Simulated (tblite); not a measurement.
Run report: C₅H₇FO₂S, molecular dynamics

- system: C₅H₇FO₂S
- method: GFN2-xTB Langevin dynamics, gas phase (tblite 0.8.0)

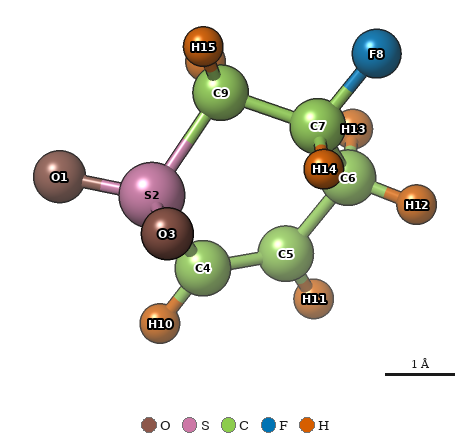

Fig. 1: The input geometry (ball-and-stick view, seen at a tilt; atoms are numbered from 1 in the order of the input). Bond lengths as drawn: C–C 1.32 to 1.52 Å, C–F 1.38 Å, C–H 1.08 to 1.10 Å, C–S 1.79 to 1.82 Å and O–S 1.43 to 1.44 Å.

Key numbers:

- outcome: finished
- mean temperature over the second half: 350 K
- trajectory: 41 frames kept, 1000 fs
- hardware: 1 CPU thread, shared host
- wall time: 45 s
- peak memory: 0.18 GiB

Input:
```
{"job": {"kind": "md", "xc": "GFN2-xTB", "basis": "xTB", "temperature": 300, "steps": 2000, "every": 50}, "charge": 0, "multiplicity": 1}
O      2.586197     0.358818    -1.261779
S      1.652235     0.298869    -0.174924
O      2.165015     0.396859     1.163019
C      0.414503     1.571628    -0.407855
C     -0.871342     1.336531    -0.234346
C     -1.482465     0.033943     0.166117
C     -0.479652    -0.993226     0.680051
F     -1.156488    -2.179717     0.908016
C      0.652396    -1.215710    -0.296268
H      0.816765     2.523182    -0.705112
H     -1.588643     2.131788    -0.400901
H     -2.238378     0.210488     0.935940
H     -2.006620    -0.392445    -0.696985
H     -0.059735    -0.690199     1.647420
H      1.269872    -2.063220    -0.008864
H      0.318741    -1.318643    -1.324941
```

The first line tells a small driver script what to run in tblite; the rest is the geometry in Å.

Launch command:
```bash
OMP_NUM_THREADS=1 python <driver script> task.json out
```

Output:
```
t/fs     T/K      E/eV
    0.0   244.0   -825.66568
   25.0   111.5   -825.37807
   50.0   233.0   -825.34352
   75.0   212.6   -825.36791
  100.0   201.7   -825.32072
  125.0   132.2   -825.07990
  150.0   185.3   -825.18426
  175.0   248.0   -825.28328
  200.0   256.9   -825.07463
  225.0   341.7   -825.14460
  250.0   348.4   -825.07296
  275.0   349.2   -825.15999
  300.0   391.5   -825.16428
  325.0   265.0   -825.16537
  350.0   284.9   -825.07325
  375.0   321.1   -825.20796
  400.0   268.9   -825.04464
  425.0   288.0   -825.04370
  450.0   291.6   -825.17679
  475.0   303.5   -825.10691
  500.0   352.1   -825.22933
  525.0   286.7   -825.04458
  550.0   316.5   -825.13972
  575.0   319.2   -825.23058
  600.0   437.1   -825.08371
  625.0   486.7   -824.97822
  650.0   331.1   -824.91668
  675.0   430.3   -825.08571
  700.0   396.1   -824.74619
  725.0   412.9   -824.90342
  750.0   337.2   -824.96464
  775.0   342.8   -825.00309
  800.0   372.6   -825.12128
  825.0   364.5   -825.00945
  850.0   246.9   -825.00116
  875.0   243.8   -824.94615
  900.0   264.1   -825.06178
  925.0   375.7   -825.19458
  950.0   445.2   -825.26116
  975.0   326.7   -825.11973
 1000.0   258.5   -825.32066
```

Trajectory as extended XYZ (Å, eV, eV/Å), 13 of the 41 frames kept, from step=0 to step=40:
```
16
Properties=species:S:1:pos:R:3:forces:R:3 step=0 time_fs=0.0 energy=-825.66568 temperature=244.0
O     2.5862    0.3588   -1.2618    0.0037   0.0056  -0.0066
S     1.6522    0.2989   -0.1749   -0.0062  -0.0033   0.0040
O     2.1650    0.3969    1.1630    0.0020  -0.0007   0.0050
C     0.4145    1.5716   -0.4079   -0.0030  -0.0049  -0.0025
C    -0.8713    1.3365   -0.2343    0.0000  -0.0026   0.0009
C    -1.4825    0.0339    0.1661    0.0065  -0.0041   0.0005
C    -0.4797   -0.9932    0.6801    0.0066  -0.0032  -0.0001
F    -1.1565   -2.1797    0.9080   -0.0006   0.0003  -0.0006
C     0.6524   -1.2157   -0.2963   -0.0018   0.0001  -0.0031
H     0.8168    2.5232   -0.7051    0.0022   0.0032   0.0017
H    -1.5886    2.1318   -0.4009   -0.0042   0.0049  -0.0019
H    -2.2384    0.2105    0.9359    0.0019   0.0047  -0.0036
H    -2.0066   -0.3924   -0.6970   -0.0020   0.0022   0.0009
H    -0.0597   -0.6902    1.6474   -0.0020  -0.0004   0.0037
H     1.2699   -2.0632   -0.0089   -0.0020   0.0036  -0.0004
H     0.3187   -1.3186   -1.3249   -0.0013  -0.0055   0.0021
16
Properties=species:S:1:pos:R:3:forces:R:3 step=3 time_fs=75.0 energy=-825.36791 temperature=212.6
O     2.4854    0.4613   -1.1266    0.7755  -0.1076  -0.6640
S     1.4969    0.2712   -0.1261   -0.0683   0.0766   0.4183
O     1.9109    0.2949    1.2463    0.1689   0.1339   0.2763
C     0.2777    1.5132   -0.4258   -1.8435   0.2214   0.4223
C    -1.0336    1.3041   -0.2018    2.1288   0.2852  -1.0510
C    -1.5811    0.0264    0.2447   -0.9409  -0.2932   1.2243
C    -0.5640   -1.0202    0.6683    0.8599  -0.6935  -0.3922
F    -1.2370   -2.2205    0.8411   -0.0869   0.1508   0.2723
C     0.5657   -1.2714   -0.3530   -1.2006   1.8604   0.1180
H     0.5927    2.4685   -0.7989    0.3898  -0.0664  -0.0418
H    -1.6989    2.0658   -0.5581   -0.4749   0.1673   0.2760
H    -2.2772    0.2238    1.1005    0.4681  -0.1717  -0.3411
H    -2.2354   -0.3988   -0.5146    0.0218  -0.1353  -0.3069
H     0.0103   -0.8031    1.5932   -0.7821   0.0422  -0.0483
H     1.1622   -2.0688   -0.0108    0.5440  -0.9612  -0.1156
H     0.2374   -1.2482   -1.3838    0.0403  -0.5089  -0.0465
16
Properties=species:S:1:pos:R:3:forces:R:3 step=7 time_fs=175.0 energy=-825.28328 temperature=248.0
O     2.2995    0.2351   -1.0407    1.1402   0.4260  -1.3313
S     1.3655    0.2918    0.0137    0.0417  -0.5409   0.7143
O     1.9144    0.3739    1.3410   -0.4621   0.1556   0.0362
C     0.1423    1.5305   -0.2591    0.1273   0.0418   0.3305
C    -1.1218    1.2595   -0.0621   -0.9903   1.0392  -0.4880
C    -1.7813   -0.0006    0.2089   -1.3027  -1.7066   0.8530
C    -0.8192   -1.0966    0.6962   -0.6908  -0.7125  -1.7035
F    -1.4698   -2.3400    0.6749   -0.1479   0.3538   0.0221
C     0.3983   -1.2126   -0.1814   -0.0824  -0.0947   0.6312
H     0.3702    2.5381   -0.4725    0.8244   0.5975  -0.1455
H    -1.8085    2.1042   -0.1619   -0.0543  -0.2058  -0.0737
H    -2.5317    0.1345    1.0100    0.2175   0.1672  -0.0189
H    -2.4499   -0.3689   -0.6218    1.0205   0.2792   0.2776
H    -0.5079   -0.9820    1.6940    0.2963   0.4713   1.4514
H     1.0398   -2.0026    0.2197   -0.1070  -0.0674  -0.4956
H     0.1430   -1.3036   -1.2289    0.1695  -0.2038  -0.0597
16
Properties=species:S:1:pos:R:3:forces:R:3 step=10 time_fs=250.0 energy=-825.07296 temperature=348.4
O     2.3344    0.3831   -0.9553   -1.8982  -0.0902   1.1992
S     1.3089    0.2276    0.0968    0.5718   0.4942  -1.3538
O     1.8111    0.2415    1.4325   -0.0734   0.2188   0.5481
C    -0.0741    1.4613   -0.0566    2.0546   0.1871  -0.3411
C    -1.3446    1.2031   -0.0450   -1.3031   0.6089   0.4898
C    -1.9425   -0.1140    0.1938    1.0693  -0.7282   0.9801
C    -0.9151   -1.1498    0.6728   -0.1669  -1.7311   0.7437
F    -1.7069   -2.4059    0.6953    1.4150   1.4512  -0.0038
C     0.4069   -1.3373   -0.0796   -0.8098  -0.4798  -1.5640
H     0.3171    2.4374   -0.2441    0.1626   0.3058  -0.0416
H    -2.1246    1.9784   -0.1599    0.6937  -0.1375  -0.0478
H    -2.7019   -0.1060    0.9874   -0.0535   0.2002  -0.3951
H    -2.3687   -0.3824   -0.7403   -0.6489  -0.7554  -0.7657
H    -0.6191   -0.9734    1.7322   -0.4522  -0.0915  -0.3995
H     1.1288   -2.1059    0.2587   -0.8672   0.2801   0.2055
H     0.1890   -1.5345   -1.1614    0.3063   0.2674   0.7460
16
Properties=species:S:1:pos:R:3:forces:R:3 step=13 time_fs=325.0 energy=-825.16537 temperature=265.0
O     1.9202    0.3244   -0.7979    1.1146   0.7554  -1.3252
S     1.0748    0.1762    0.3193   -1.3286   0.1892   0.2008
O     1.6666    0.0881    1.5994    0.5594   0.1994   1.3667
C    -0.1847    1.5482    0.3204   -0.7784  -1.1671  -0.1951
C    -1.4572    1.2474    0.0341    1.0080  -0.4013  -0.0750
C    -1.9812   -0.1987   -0.0672    0.6815   0.7912  -0.1601
C    -1.1160   -1.2276    0.7066   -0.1751   0.7847  -0.3979
F    -1.7690   -2.4456    0.8437    0.0598   0.4483  -0.2392
C     0.2208   -1.3779    0.0100   -1.0349  -0.2949   0.0917
H     0.2120    2.5150    0.5831   -0.0207  -0.1281  -0.3376
H    -2.2260    2.0168   -0.1592    0.5433  -0.4386   0.3396
H    -2.8990   -0.1006    0.4879   -0.8287  -0.4774  -0.3491
H    -2.0964   -0.4687   -1.1568   -0.1677   0.0782   1.2232
H    -0.9612   -0.8502    1.7465    0.0294  -0.2600  -0.5021
H     0.7234   -2.2186    0.4449    0.6737  -0.1974   0.3120
H     0.1977   -1.5218   -1.0684   -0.3354   0.1183   0.0474
16
Properties=species:S:1:pos:R:3:forces:R:3 step=17 time_fs=425.0 energy=-825.04370 temperature=288.0
O     1.6872    0.2955   -0.6610    0.1674   0.2495   0.2602
S     0.8843    0.1807    0.5253    1.0792   0.3687   2.2896
O     1.5479    0.3638    1.8643   -1.5490  -0.2700  -2.8447
C    -0.5205    1.3203    0.3061    0.2352  -0.3878   0.5276
C    -1.7913    0.9674    0.2431   -0.2293  -0.0234  -0.9464
C    -2.2533   -0.4730    0.2925   -1.6650   0.4872  -0.6006
C    -1.3111   -1.3291    1.1109    0.6021  -1.0888  -0.2789
F    -1.8457   -2.6401    1.1454    0.2942   0.8291   0.1972
C     0.0746   -1.4264    0.3889   -2.3590   0.8422  -1.2005
H    -0.1995    2.3328    0.2663    0.1837   0.4326  -0.0587
H    -2.5277    1.7794    0.0008    0.4884  -1.0565   0.3855
H    -3.3070   -0.4775    0.6699    0.7766  -0.0329   0.4806
H    -2.4743   -0.9425   -0.7209    0.9354   0.6390   0.7378
H    -1.2411   -0.9801    2.1646    0.1034  -0.2702  -0.5374
H     0.6743   -2.2690    0.6490    0.2492  -0.3102   0.2798
H    -0.1954   -1.4109   -0.7241    0.6878  -0.4085   1.3088
16
Properties=species:S:1:pos:R:3:forces:R:3 step=20 time_fs=500.0 energy=-825.22933 temperature=352.1
O     1.7895    0.2221   -0.5694    0.3128  -0.5456   0.1919
S     0.8347    0.1313    0.4996   -0.6662   0.6659  -0.8112
O     1.1906    0.6515    1.7755    0.4115  -0.0066   0.8153
C    -0.5348    1.1744   -0.0653    2.2881   0.3582   0.5870
C    -1.7579    0.7885    0.0598   -0.4561  -1.7318   0.2672
C    -2.1192   -0.6297    0.4570   -1.7226   1.0592  -0.9336
C    -1.2104   -1.4365    1.3276    0.5782  -0.1388   0.3499
F    -1.8856   -2.6402    1.4376    0.4409  -0.5446   0.0767
C     0.1566   -1.5648    0.6687   -0.2076   0.0778  -0.4666
H    -0.1120    2.1469   -0.2853   -0.4262  -0.1798  -0.1904
H    -2.5318    1.4090   -0.2722   -1.2050   0.6547  -0.1983
H    -3.1696   -0.6025    0.8402    0.7811  -0.0650   0.2602
H    -2.2389   -1.2193   -0.4690    0.1436   0.1561  -0.0134
H    -1.0750   -1.1123    2.3569   -0.1311   0.4374   0.2008
H     0.9006   -2.2142    1.1240   -0.2424   0.1083   0.2673
H     0.0120   -1.8507   -0.3604    0.1009  -0.3054  -0.4027
16
Properties=species:S:1:pos:R:3:forces:R:3 step=23 time_fs=575.0 energy=-825.23058 temperature=319.2
O     2.0839    0.0333   -0.2211    0.3171  -0.1445  -0.1466
S     0.8647    0.1138    0.5205   -0.1562   0.8930   0.0032
O     0.9267    0.6657    1.8524    0.0114  -0.2320  -0.2288
C    -0.3284    1.0834   -0.4315    2.3641   0.3444   0.4824
C    -1.5753    0.7937   -0.3030   -1.7445  -1.5090   0.4607
C    -2.1934   -0.4272    0.3940    2.3046  -0.1346  -1.1752
C    -1.2276   -1.1868    1.3610    0.2102   1.2440  -1.6397
F    -1.7969   -2.3352    1.7745   -0.5198  -0.5229   0.4899
C     0.0183   -1.4855    0.5443    0.9905   0.4186   0.8283
H     0.0924    1.9152   -0.9766   -0.1417  -0.1651   0.0293
H    -2.2543    1.3203   -0.9218   -0.9242   0.5116  -0.2214
H    -3.0238   -0.1676    0.9519   -1.8534   0.6220   0.7771
H    -2.4610   -1.0646   -0.4746   -0.1268  -0.0606   0.6878
H    -0.9836   -0.5219    2.2359   -0.0964  -0.7855  -0.5711
H     0.7241   -2.1310    1.0433    0.0237  -0.4062   0.3549
H    -0.0212   -1.7862   -0.4896   -0.6586  -0.0732  -0.1309
16
Properties=species:S:1:pos:R:3:forces:R:3 step=27 time_fs=675.0 energy=-825.08571 temperature=430.3
O     2.2688   -0.2919   -0.0537   -0.0784   0.0888   0.4219
S     1.0678    0.0165    0.6763   -0.2676   0.4866   1.1132
O     1.1478    0.6642    1.9924    0.0466  -0.7049  -1.6277
C     0.0496    0.9609   -0.4584   -0.5178  -0.1494   0.3234
C    -1.2569    0.7618   -0.5397    0.9220  -0.6160   0.8651
C    -2.0103   -0.2022    0.2971   -1.7222  -1.2341  -0.3185
C    -1.3112   -1.0769    1.2681    1.4587   0.2211   3.3308
F    -2.0588   -2.1822    1.6760   -0.2647  -0.0535  -0.8578
C     0.0713   -1.4985    0.8571   -0.5148   0.9344  -1.2565
H     0.6955    1.5834   -1.0251   -0.1127   0.4598  -0.4794
H    -1.9642    1.1749   -1.2026   -0.0528   0.9628  -0.9425
H    -2.8680    0.3102    0.8243    0.6871  -0.4596  -0.6977
H    -2.4198   -1.0049   -0.3830   -0.2953   1.0053   0.0468
H    -1.1773   -0.5983    2.2678    0.0407   0.4201  -0.3806
H     0.6058   -2.1254    1.4863    0.5755  -1.0552   1.5561
H     0.0410   -1.9690   -0.0941    0.0955  -0.3062  -1.0968
16
Properties=species:S:1:pos:R:3:forces:R:3 step=30 time_fs=750.0 energy=-824.96464 temperature=337.2
O     2.2662   -0.5114    0.2063    0.8892   0.2938   0.0646
S     1.1448   -0.0359    0.9524   -0.4963   0.1311  -1.5617
O     1.2898    0.6902    2.1630    0.3404   0.0818   0.8893
C     0.1870    1.0095   -0.1606   -1.7763  -0.6092  -0.4899
C    -1.1223    0.8125   -0.3550   -1.0951   0.1117   0.8585
C    -2.0216   -0.1345    0.4576    1.1427   0.0534   0.6340
C    -1.2164   -0.9688    1.4855   -1.9362  -0.1284   0.9881
F    -2.0118   -2.0737    1.7565   -0.6960  -0.7483  -0.0769
C     0.0911   -1.4743    1.0910    1.6279  -1.2482   0.4076
H     0.7304    1.6779   -0.7846    0.3728   0.2753  -0.0748
H    -1.8225    1.3886   -1.0171    1.3294  -0.2660   0.2948
H    -2.7804    0.3812    1.0985    0.3828  -0.0494  -1.0600
H    -2.5157   -0.8452   -0.2445    0.2126   0.5140   0.5104
H    -1.1397   -0.5906    2.5551    0.1052   0.7098  -1.3002
H     0.4356   -2.0794    1.9567    0.2011   0.1768  -0.5244
H     0.2593   -2.0925    0.1818   -0.6042   0.7017   0.4406
16
Properties=species:S:1:pos:R:3:forces:R:3 step=33 time_fs=825.0 energy=-825.00945 temperature=364.5
O     2.4693   -0.1528    0.3081   -2.4208   0.2108   0.8691
S     1.1816    0.0945    1.0065    2.1427   0.2382  -0.2816
O     1.3027    0.7250    2.3056   -0.2732   0.0307  -0.7013
C     0.0310    1.0588    0.0177   -1.5138  -0.1375   0.2104
C    -1.2867    0.8166   -0.1385    0.5216   0.9973   1.3400
C    -2.0449   -0.3291    0.5059    1.6043   0.7672  -0.0496
C    -1.2121   -0.8705    1.6589    0.1990  -0.8329  -0.4129
F    -1.8582   -1.8933    2.3415   -0.2075  -0.2197  -0.5081
C     0.1764   -1.3581    1.2312   -0.1841  -1.3463   0.0078
H     0.4167    2.0180   -0.2036    0.4080   0.5364  -0.4902
H    -1.9569    1.6760   -0.4051    0.8213  -0.9850  -0.3949
H    -2.9864    0.0614    0.8023   -0.8476   0.1427   0.5381
H    -2.2017   -1.1127   -0.1807   -0.2863  -1.0251  -0.9643
H    -1.0718   -0.1651    2.4410    0.2784   1.1813   0.5808
H     0.5247   -1.9395    2.1058    0.2326   0.0956  -0.6363
H     0.2757   -1.9365    0.2784   -0.4744   0.3463   0.8930
16
Properties=species:S:1:pos:R:3:forces:R:3 step=37 time_fs=925.0 energy=-825.19458 temperature=375.7
O     2.5144    0.0878    0.2834   -0.7867  -0.4424   0.6512
S     1.2660    0.2600    1.0017   -0.2643   0.4277  -1.5216
O     1.2881    1.0457    2.1921    0.0925   0.5331   0.3133
C     0.1100    1.0015   -0.2330   -0.8797   0.7697   0.2026
C    -1.1921    0.6850   -0.3391    0.7407  -0.8532   1.2986
C    -1.8862   -0.4002    0.5747   -0.5717   2.0617  -1.6811
C    -1.0642   -0.7155    1.7760   -0.3747   0.8903   0.7728
F    -1.6731   -1.6605    2.5559   -0.6213  -0.4995   0.2434
C     0.2922   -1.1979    1.4732    0.9766  -1.5310  -1.8544
H     0.5403    1.8853   -0.7610   -0.3203  -1.1264   0.3572
H    -1.8378    1.2086   -1.0466    0.1935  -0.3267   0.2579
H    -2.8779    0.0205    0.8763    0.6909  -0.1377  -0.0653
H    -2.1415   -1.2669   -0.0132    0.2102  -0.4856  -0.2841
H    -1.0257    0.1844    2.3987    0.2170   0.1492   0.2054
H     0.7211   -1.6691    2.3339    0.3776  -0.1466   0.4600
H     0.2339   -1.9540    0.6381    0.3198   0.7174   0.6441
16
Properties=species:S:1:pos:R:3:forces:R:3 step=40 time_fs=1000.0 energy=-825.32066 temperature=258.5
O     2.4507    0.1014    0.4326   -0.1089   0.0840  -0.0866
S     1.2017    0.5520    0.9777   -0.3893   0.1627  -1.8795
O     1.2136    1.6565    1.8670    0.0604   0.7436   0.7331
C     0.0239    0.9494   -0.3766    2.3339   1.1629  -0.6407
C    -1.2058    0.5311   -0.4184    0.7155  -0.6099   1.0915
C    -1.8164   -0.3305    0.6090    0.5616  -0.8371   0.5293
C    -1.0666   -0.3505    1.9389   -0.0064  -0.0646  -0.0323
F    -1.6724   -1.2170    2.8456   -0.1053   0.3624  -0.3115
C     0.3561   -0.7947    1.7326    0.5693  -0.5191   1.8951
H     0.5163    1.5827   -1.1479   -0.5903  -0.6244   0.6331
H    -1.8424    0.6463   -1.2227   -0.9661   0.6755  -1.6347
H    -2.8346   -0.0336    0.6887   -0.9293   0.0922   0.5119
H    -1.7833   -1.3525    0.2257   -0.2620  -0.2356  -0.0491
H    -1.0109    0.6429    2.3961   -0.3246   0.0198   0.1354
H     0.8706   -0.8338    2.7359   -0.5079  -0.3784  -0.7898
H     0.4949   -1.7221    1.1951   -0.0507  -0.0340  -0.1052
```

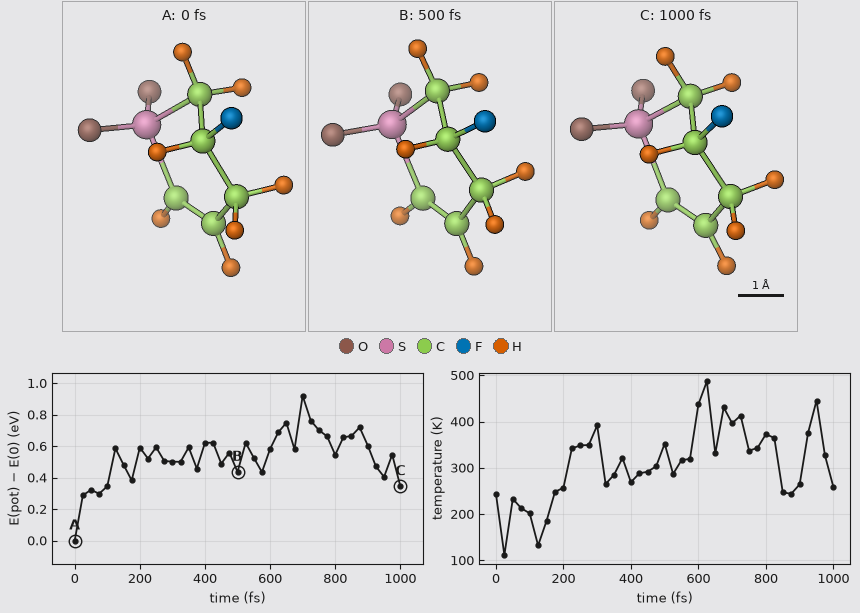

Fig. 2: Frames of the molecular dynamics (ball-and-stick, seen at a tilt) above the curves, on which the letters mark them. The trajectory kept here has 41 frames over 1000 fs. The temperature starts at 244 K, ranges from 112 to 487 K and averages 350 K over the second half. The potential energy ends 0.345 eV above its first value. After an unweighted best fit of the last frame on the first, the root-mean-square displacement is 0.10 Å.

Hardware used: one thread of Intel Xeon at 2.5 GHz. The machine was shared with other jobs.
